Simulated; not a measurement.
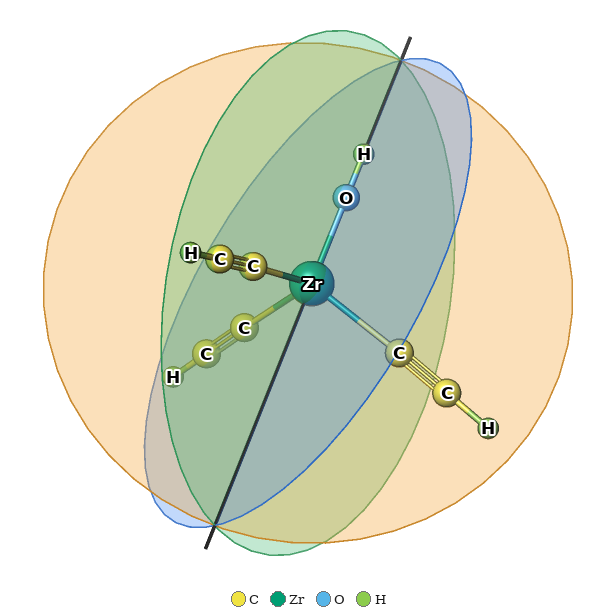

All proper rotation axes (lines) and mirror planes (discs) of the structure are drawn in. Atoms fade into the background with distance from the viewer. The species is neutral and a spin singlet. The computed structure is the end point of a PBE0-D4/def2-TZVP optimisation.

**Name the symmetry elements and the point group.**

It has 1 C3 axis and 3 mirror planes. Point group C3v. The group has 6 operations. The geometry is achiral, and symmetry allows a dipole moment.

Run time: the PBE0-D4/def2-TZVP relaxation behind this took 25 s of wall time on one NVIDIA H100 GPU, with 2 threads of AMD EPYC 7R13. Shared host and GPU; development build.
